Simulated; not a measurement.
Wannier-function calculation, with input and output: WS2

System: WS2 (P-3m1, 3 atoms in the cell).
Method: maximally localised Wannier functions of r2SCAN bands, plane waves, PAW, no spin polarisation.

The structure was built on a prototype by a generator. The geometry comes from this level: r2scan-rvv10. It belongs to a series of runs on one base structure; here: anion s p.

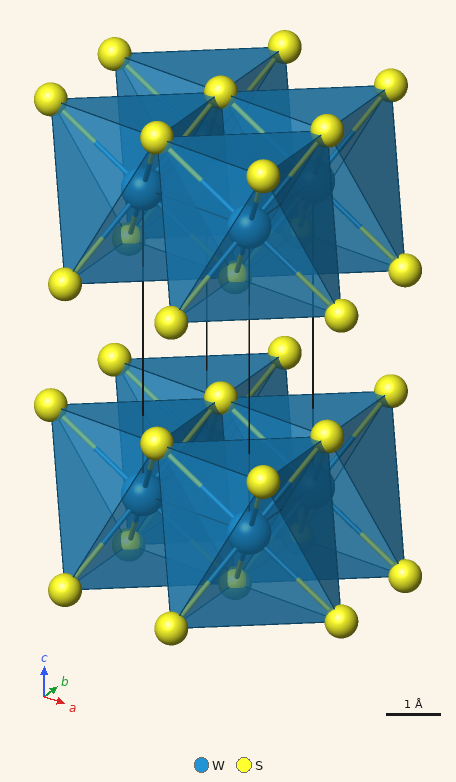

Figure 1. The structure (polyhedral view of the cell of the calculation, seen slightly off an axis; polyhedra are completed across the faces of the cell). An atom can appear more than once, as a periodic image.

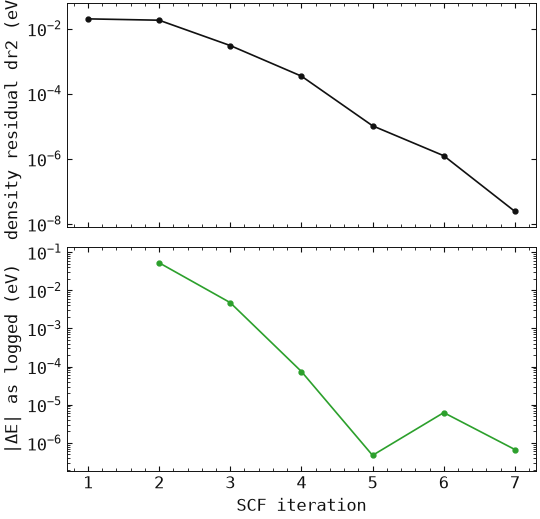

Figure 2. Convergence of the self-consistent field: density residual dr2 and size of the energy change against the SCF iteration. The residual falls at every step.

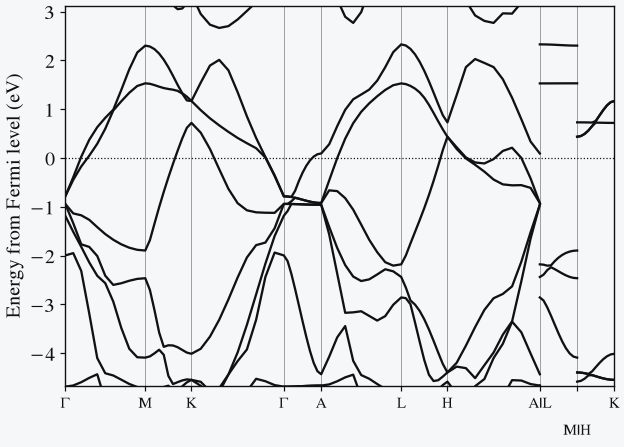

Figure 3. Band structure along Γ–M–K–Γ–A–L–H–A|L–M|H–K, with energies from the Fermi level. Bands cross the Fermi level: a metal at this level of theory.

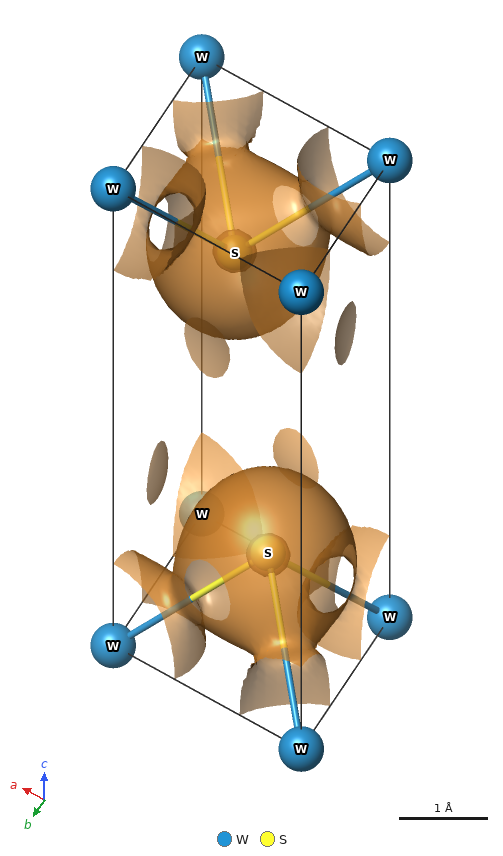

Figure 4. Isosurface of the valence charge density (pseudo) at 0.5 e/Å³ (orange), seen at an oblique angle. Sticks mark near contacts. The outline is the cell set on symmetry axes. At this value the density is joined into sheets; it holds about 70 % of the electrons treated as valence (semicore included). On the grid the lowest density along these lines, outside the cores, is 0.59 e/Å³ (W–S, 2.42 Å). The fields are those of the smooth PAW valence density.

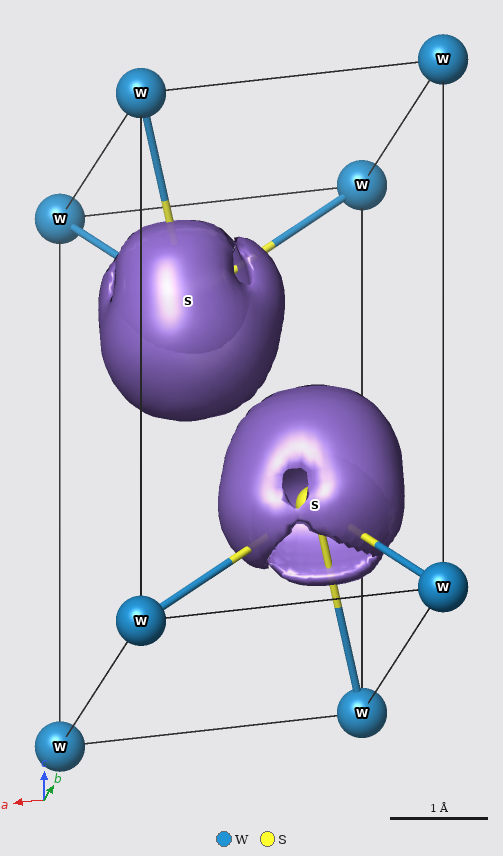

Figure 5. Isosurface of the electron localisation function at 0.8 (purple), seen at an oblique angle. Core shells and regions of very low density are left out. Sticks mark near contacts. The outline is the cell set on symmetry axes. Along the contacts the grid gives the following. W–S (2.42 Å): the ELF is about 0.40 at the midpoint.

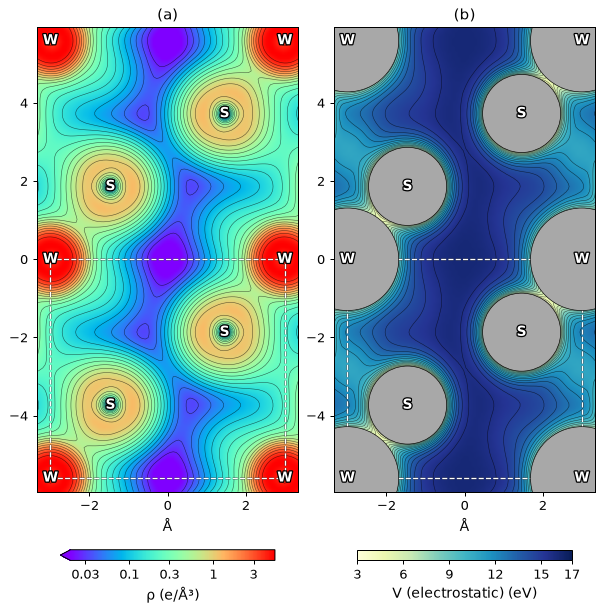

Figure 6. (a) valence charge density (pseudo); (b) electrostatic potential (local pseudopotential plus Hartree) felt by an electron on the (110) plane of the conventional cell. Grey discs, where drawn, cover atomic cores. Atoms in the plane: W and S. W–S (2.42 Å): ρ is about 0.59 e/Å³ halfway. Away from the nuclei the density in this plane falls to 0.01 e/Å³ at its lowest. Outside the cores the potential energy rises away from the atoms and is highest about 2.4 Å from the nearest atoms; outside the discs it spans about 13 eV, and its zero is arbitrary.

The input and output of the run follow.

### Input file
```yaml
crystal:
  lattice:
    - [3.2287644061, 0.0, 0.0]
    - [-1.6143822031, 2.7961919985, 0.0]
    - [0.0, 0.0, 5.9936451124]
  atoms:
    - { symbol: W, position: [0.0, 0.0, 0.0] }
    - { symbol: S, position: [0.3333333333, 0.6666666667, 0.2566832689] }
    - { symbol: S, position: [0.6666666667, 0.3333333333, 0.7433167311] }
kpoints:
  mp_grid: { grid: [9, 9, 4] }
  band_path:
    path:
      - [[0.0, 0.0, 0.0], [0.5, -7.78812968605e-17, 9.429447082552e-33], [0.3333333333333, 0.3333333333333, 1.482527407846e-32], [0.0, 0.0, 0.0], [4.127543954437e-50, -5.797371017103e-50, 0.5], [0.5, -7.78812968605e-17, 0.5], [0.3333333333333, 0.3333333333333, 0.5], [4.127543954437e-50, -5.797371017103e-50, 0.5]]
      - [[0.5, -7.78812968605e-17, 0.5], [0.5, -7.78812968605e-17, 9.429447082552e-33]]
      - [[0.3333333333333, 0.3333333333333, 0.5], [0.3333333333333, 0.3333333333333, 1.482527407846e-32]]
    npoints: 10
hamiltonian:
  xc: r2scan
scf:
  occupations: { method: fermi_dirac, width: 0.02 }
  n_extra_bands: 6
output:
  forces: false
  stress: false
  eigenvalues: true
  wannier:
    kmesh: [6, 6, 4]
    projections: [{ species: S, l: s, shell: 3 }, { species: S, l: p, shell: 3 }]
    minimise: true
    write_hr: true
    conv_tol: 1.0e-08
    max_iter: 3000
  write_density: true
  write_potential: true
  elf: true
  volumetric_format: npy
```

### File wannier.win
```
! dft wannier90 interface
! projections by site (counted from 0) and shell: 1 3S, 2 3S, 1 3P, 2 3P
! states of the run's bands (counted from 1): 5-6, combinations of 7-15
! their least projectability: 0.5647
num_bands = 8
num_wann  = 8
num_iter  = 2000
conv_tol = 1e-8
conv_window = 5
guiding_centres = true
write_hr = true

begin unit_cell_cart
Ang
       3.2287644060898524   2.8867628253703926e-11                      0.0
      -1.6143822030699262       2.7961919984943537                      0.0
                      0.0                      0.0             5.9936451124
end unit_cell_cart

begin atoms_frac
W                        0.0                      0.0                      0.0
S         0.3333333333333333       0.6666666666666666             0.2566832689
S         0.6666666666666666       0.3333333333333333             0.7433167311
end atoms_frac

mp_grid = 6 6 4
```

Run as:
```bash
dft run input.yaml --threads 4 --pin off --max-ram 3686MiB --backend cpu --events-out ev --progress --plain --runs-dir out
```

### The program's output
```
scf.n_extra_bands = 6 over 13 filled bands (N_el = 26.0): the run solves 19 bands
Engine: dft, aarch64-unknown-linux-gnu
Pseudopotentials: kind: paw
Pseudopotential: W, paw, valence charge 14, recommended cutoff 500 eV (meta_gga), W.paw
Pseudopotential: S, paw, valence charge 6, recommended cutoff 500 eV (meta_gga), S.paw
Functional definition: r2SCAN
  parameter k0 = 0.174
  parameter k1 = 0.065
  parameter a1 = 4.9479
  exchange = r2scan_x(k0 = k0, k1 = k1, a1 = a1)
  correlation = r2scan_c
Crystal: 3 atoms, lattice volume = 54.112 Å³
Basis set: ecut = 500 eV, 1359 PW (Γ), exchange–correlation on 96×96×180 points (64 copies of the dense FFT grid, shifted against one another)
Bands: 19, of which v1, the nominal top of the filled ones, is band 13 counted from 1 (12 counted from 0)
Symmetry: 12 space group operations
Space group: P-3m1 (ITA 164), of the structure as read, at distance tolerance 3.8e-5 Å
k-points: 43 of 324
Non-local potential: W, projectors of the file, l = 0: 3, l = 1: 2, l = 2: 2, l = 3: 1
Non-local potential: S, projectors of the file, l = 0: 2, l = 1: 2, l = 2: 2
PAW form: soft (Blöchl's): semilocal exchange-correlation on the pseudo side does not see the compensation charge
PAW frozen core: W, regenerated for the run's functional (the file was generated under x = pbe(κ = 0.804, μ = 0.2195149727645171), c = pbe(β = 0.06672455060314922))
PAW frozen core: S, regenerated for the run's functional (the file was generated under x = pbe(κ = 0.804, μ = 0.2195149727645171), c = pbe(β = 0.06672455060314922))
PAW one-centre angular grid: W, 590 points (default); XC on 160 Gauss nodes
PAW one-centre angular grid: S, 302 points (default); XC on 160 Gauss nodes
Initial density: superposition of atomic densities (neutral atoms: chi_scale 0, normalization atom), corrected by the library's trained network
Initial wavefunctions: pseudopotential atomic-orbital guess
Functional: x = r2scan, c = r2scan; τ floored in thin density (d = 2e-4 eV/Å³)
SCF iter   1: F=—  HF=-12210.641312 eV  |F-HF|=—  |Δ(HF+E_count)|=         —  Δρ=6.36e-3  dr2=1.99e-2  dr2_τ=7.07e-2  ethr=1.77e-3  ⟨swp⟩=6.1  Hψ=4839  notcnv=0
preconditioner: auto → LDOS  [insulator: Δε(μ)=0.128 eV  Ē_g=10.491 eV  σ=0.020 eV  W_gap=0.90  n_scr=10 (ndim 8)  ℏωp=21.4 eV  f_vac=0.010  D(μ)=0.43/eV (n_scr^D=2)  ε∞_Penn≈5.2  β→1.0]
SCF iter   2: F=—  HF=-12210.693889 eV  |F-HF|=—  |Δ(HF+E_count)|=   5.26e-2  Δρ=3.61e-3  dr2=1.81e-2  dr2_τ=4.05e-4  ethr=7.65e-5  ⟨swp⟩=3.1  Hψ=1925  notcnv=0  defer=55
SCF iter   3: F=—  HF=-12210.689148 eV  |F-HF|=—  |Δ(HF+E_count)|=   4.74e-3  Δρ=1.38e-3  dr2=3.01e-3  dr2_τ=8.60e-5  ethr=6.96e-5  ⟨swp⟩=2.7  Hψ=1342  notcnv=0  defer=55
SCF iter   4: F=—  HF=-12210.689074 eV  |F-HF|=—  |Δ(HF+E_count)|=   7.42e-5  Δρ=6.45e-4  dr2=3.46e-4  dr2_τ=8.09e-5  ethr=1.16e-5  ⟨swp⟩=2.0  Hψ=1192  notcnv=0  defer=55
SCF iter   5: F=—  HF=-12210.689075 eV  |F-HF|=—  |Δ(HF+E_count)|=   4.71e-7  Δρ=1.43e-4  dr2=1.03e-5  dr2_τ=1.19e-6  ethr=1.33e-6  ⟨swp⟩=2.2  Hψ=1059  notcnv=0  defer=55
SCF iter   6: F=—  HF=-12210.689081 eV  |F-HF|=—  |Δ(HF+E_count)|=   6.21e-6  Δρ=4.35e-5  dr2=1.24e-6  dr2_τ=3.26e-8  ethr=3.95e-8  ⟨swp⟩=2.1  Hψ=1176  notcnv=0  defer=55
SCF iter   7: F=-12210.689082 eV  HF=-12210.689082 eV  |F-HF|=1.66e-8  |Δ(HF+E_count)|=   6.69e-7  Δρ=7.17e-6  dr2=2.41e-8  dr2_τ=2.35e-9  ethr=3.85e-10  ⟨swp⟩=5.9  Hψ=3032  notcnv=0
SCF 1 converged in 7 iterations: F = -12210.689082 eV  dr2 = 2.41e-8
  greatest PAW one-centre occupation: 0.999 electrons in one spin orbital (limit 2), on the W atom at site 0 (counted from 0), in its partial waves of l = 0
NSCF: frozen V_eff on 93 k-points
NSCF: frozen V_eff on 27 k-points
the Wannier pass solved 27 of the 144 points of its mesh, and has the states at the others by symmetry: states obtained by the crystal's operations at points that were solved too leave a residual of 2.14e-13 eV (read by the count's bands and the next), within 1.11e-5 eV
NSCF: frozen V_eff on 27 k-points
the Wannier pass solved 27 of the 144 points of its mesh, and has the states at the others by symmetry: states obtained by the crystal's operations at points that were solved too leave a residual of 3.91e-13 eV (read by the count's bands and the next), within 1.11e-5 eV
SCF converged after 7 iterations
Free energy (F): -12210.689082 eV
Harris-Foulkes:  -12210.689082 eV  (|F-HF|=1.66e-8)
Internal energy: -12210.688279 eV  (E = F + TS)
E sigma→0 (E₀):  -12210.688680 eV
Entropy (-TS):   -0.000803 eV (-0.268 meV/atom)
Fermi energy:    11.645535 eV
--- Per-component energies (eV) ---
  E_band       = -212.331850
  E_kinetic    = 666.057880
  E_local      = -1678.867436  (includes V_loc(G=0)·N_el)
  E_nonlocal   = 58.183605
  E_hartree    = 656.458472
  E_xc         = -432.745250
  E_vxc        = -449.200182  (∫ρ·V_xc dr)
  E_paw        = -9812.273678  (= ΣΔE_a)
  E_vpaw       = -143.674282  (= ΣTr[D̂ρ^β])
  E_aug_tail   = -0.000048  (compensation charges beyond the density's cutoff)
  E_vtau       = 22.255704  (kinetic-family band-sum trace: ∫τ·v_τ [+ j·A + Jᵃ·Aᵃ] dr)
  E_ewald      = -1666.694341
  E_core_change = -0.807482  (= ΣΔE_core)
  E_smearing   = -0.000803  (= −TS)
  E_closure    = -0.000000  (closes the sum)
  Σ components = -12210.689082   (vs F -12210.689082, Δ=0.00e0)
--- Band table (eV; the first three rows and the last of 43) ---
  k-point 0: bands = ["-65.2705", "-28.8229", "-28.8229", "-28.8004", "-4.7979", "-2.7542", "3.6319", "6.9610", "6.9610", "9.6500", "10.4640", "10.7055", "10.7055", "10.8606", "10.8606", "15.0772", "15.0772", "17.5986", "17.8833"]
  k-point 1: bands = ["-65.2705", "-28.8229", "-28.8229", "-28.8004", "-4.6738", "-2.9989", "4.1514", "6.9722", "6.9722", "8.3046", "10.6962", "10.6962", "10.7913", "10.7913", "11.3428", "15.2495", "15.2495", "17.5623", "18.6153"]
  k-point 2: bands = ["-65.2706", "-28.8229", "-28.8229", "-28.8005", "-4.5113", "-3.2727", "4.8813", "6.9836", "6.9836", "7.2165", "10.6884", "10.6884", "10.7235", "10.7235", "11.7389", "15.4274", "15.4274", "17.7162", "19.2751"]
  k-point 42: bands = ["-65.2533", "-29.0372", "-29.0372", "-28.7341", "-2.2657", "-2.2657", "5.2885", "5.2885", "5.3214", "7.0644", "7.2528", "7.2528", "12.0812", "12.0812", "12.3764", "16.0944", "16.0944", "19.3229", "19.3551"]
Wannier search: line search 1 of at most 3000: gauge-dependent spread (as the search counts it) 3.8092872 Å², largest recent change 8.1e-1 Å² and fall left 7.0e-2 Å² against conv_tol 1.0e-8 Å², 0 stops escaped
```

### File rho_z.tsv
```
# z_ang	rho[e/angstrom^3]
# format = dft-planar-average/11
# lattice	3.228764406	0.000000000	0.000000000
# lattice	-1.614382203	2.796191998	0.000000000
# lattice	0.000000000	0.000000000	5.993645112
# sites	3
# site	74	0.000000000	0.000000000	0.000000000
# site	16	-0.000000000	1.864127999	1.538468420
# site	16	1.614382203	0.932064000	4.455176692
0.000000	1.170199e0
0.133192	1.152653e0
0.266384	1.085717e0
0.399576	9.552447e-1
0.532768	7.871809e-1
0.665961	6.376196e-1
0.799153	5.466294e-1
0.932345	5.131633e-1
1.065537	5.069558e-1
1.198729	4.977417e-1
1.331921	4.759670e-1
1.465113	4.486384e-1
1.598305	4.257464e-1
1.731497	4.088632e-1
1.864690	3.883968e-1
1.997882	3.524654e-1
2.131074	2.980592e-1
2.264266	2.338238e-1
2.397458	1.726935e-1
2.530650	1.236471e-1
2.663842	8.913316e-2
2.797034	6.778497e-2
2.930226	5.766690e-2
3.063419	5.766690e-2
3.196611	6.778497e-2
3.329803	8.913316e-2
3.462995	1.236471e-1
3.596187	1.726935e-1
3.729379	2.338238e-1
3.862571	2.980592e-1
3.995763	3.524654e-1
4.128956	3.883968e-1
4.262148	4.088632e-1
4.395340	4.257464e-1
4.528532	4.486384e-1
4.661724	4.759670e-1
4.794916	4.977417e-1
4.928108	5.069558e-1
5.061300	5.131633e-1
5.194492	5.466294e-1
5.327685	6.376196e-1
5.460877	7.871809e-1
5.594069	9.552447e-1
5.727261	1.085717e0
5.860453	1.152653e0
```

### File v_z.tsv
```
# z_ang	v_es[eV]	v_tot[eV]
# format = dft-planar-average/11
# xc	r2scan
# density_cutoff_ev	2000
# datasets	W=:simpson_from_first_knot:soft:shift=0	S=:simpson_from_first_knot:soft:shift=0
# lattice	3.228764406	0.000000000	0.000000000
# lattice	-1.614382203	2.796191998	0.000000000
# lattice	0.000000000	0.000000000	5.993645112
# sites	3
# site	74	0.000000000	0.000000000	0.000000000
# site	16	-0.000000000	1.864127999	1.538468420
# site	16	1.614382203	0.932064000	4.455176692
0.000000	-6.550558e0	-2.203843e1
0.133192	-6.071004e0	-2.148168e1
0.266384	-4.698990e0	-1.988765e1
0.399576	-2.632797e0	-1.742654e1
0.532768	-1.985459e-1	-1.444139e1
0.665961	2.102552e0	-1.164201e1
0.799153	3.610805e0	-9.835125e0
0.932345	4.007396e0	-9.298997e0
1.065537	3.641313e0	-9.684262e0
1.198729	3.226402e0	-1.010006e1
1.331921	3.103038e0	-1.025344e1
1.465113	3.220152e0	-1.005123e1
1.598305	3.541151e0	-9.402378e0
1.731497	4.130586e0	-8.277809e0
1.864690	5.162046e0	-6.569136e0
1.997882	6.836820e0	-4.208341e0
2.131074	9.093250e0	-1.119123e0
2.264266	1.142306e1	2.084741e0
2.397458	1.324414e1	4.824034e0
2.530650	1.439431e1	6.857507e0
2.663842	1.509189e1	8.309676e0
2.797034	1.550086e1	9.304268e0
2.930226	1.568845e1	1.001130e1
3.063419	1.568845e1	1.001130e1
3.196611	1.550086e1	9.304268e0
3.329803	1.509189e1	8.309676e0
3.462995	1.439431e1	6.857507e0
3.596187	1.324414e1	4.824034e0
3.729379	1.142306e1	2.084741e0
3.862571	9.093250e0	-1.119123e0
3.995763	6.836820e0	-4.208341e0
4.128956	5.162046e0	-6.569136e0
4.262148	4.130586e0	-8.277809e0
4.395340	3.541151e0	-9.402378e0
4.528532	3.220152e0	-1.005123e1
4.661724	3.103038e0	-1.025344e1
4.794916	3.226402e0	-1.010006e1
4.928108	3.641313e0	-9.684262e0
5.061300	4.007396e0	-9.298997e0
5.194492	3.610805e0	-9.835125e0
5.327685	2.102552e0	-1.164201e1
5.460877	-1.985459e-1	-1.444139e1
5.594069	-2.632797e0	-1.742654e1
5.727261	-4.698990e0	-1.988765e1
5.860453	-6.071004e0	-2.148168e1
```

### File wannier.spreads.toml
```
omega_i_ang2 = 11.522560856148203
omega_d_ang2 = 0.02135985058624119
omega_od_ang2 = 1.8356756227355895
omega_total_ang2 = 13.379596329470035
least_projectability = 0.5646539445696876
b_vectors_match_mmn = true
n_iter = 28
converged = true
rejected_fitted_steps = 0

[[wannier]]
r = [0.0000000044884393663690396, 1.8641280009396364, 1.8834354799191726]
spread = 1.6041618661163302

[[wannier]]
r = [1.6143822335552631, 0.9320640058901719, 4.110209634964762]
spread = 1.6041618769820793

[[wannier]]
r = [-0.4866970191590291, 2.1451226620355763, 1.0548986128703182]
spread = 1.6952120928792738

[[wannier]]
r = [1.6143822257521971, 1.4940533111677445, 4.9387465046223085]
spread = 1.6952120935054964

[[wannier]]
r = [2.1010791971391933, 0.6510693094761265, 4.9387465196806675]
spread = 1.695212094958233

[[wannier]]
r = [-0.000000007160628811911898, 1.3021386867949851, 1.0548986149117114]
spread = 1.695212098540209

[[wannier]]
r = [1.1276851538769095, 0.6510693715402783, 4.9387464706670166]
spread = 1.6952121021860904

[[wannier]]
r = [0.4866970212437518, 2.1451226460883457, 1.0548986116084298]
spread = 1.6952121043019925

[[curvature_check]]
after_line_search = 14
omega_tilde_before_ang2 = 2.4351578732787873
krylov_steps = 45
lowest_ritz_value_ang2 = -1.2035007531763633
residual_ang2 = 2.508365866892477e-19
settled = true
first_negative_step = 3
curvature_along_ang2 = -1.1942434820857692
angle_rad = 0.7793920714333847
omega_tilde_after_ang2 = 2.0928556020198337
outcome = "escaped"

[[curvature_check]]
after_line_search = 28
omega_tilde_before_ang2 = 1.8570354733218306
krylov_steps = 27
lowest_ritz_value_ang2 = 0.7082584312212844
residual_ang2 = 7.98156523463583e-9
settled = true
outcome = "no-negative-curvature"
```

### Key numbers

- outcome: converged
- space group (tolerance 0.01 Å): P-3m1 (164)
- electrons treated: 26
- free energy: −12210.6891 eV
- total spread of the Wannier functions: 13.380 Å²
- Fermi energy: 11.646 eV
- band gap: none (metallic)
- hardware: 4 threads of Arm Neoverse V1, 24 GiB of memory available, shared host
- wall time: 5.8 s (CPU time 21 s)
- peak memory: 0.45 GiB

### Notes

Warnings of the run: the eigensolver left some states unconverged. Spin–orbit coupling is left out, which matters for W.
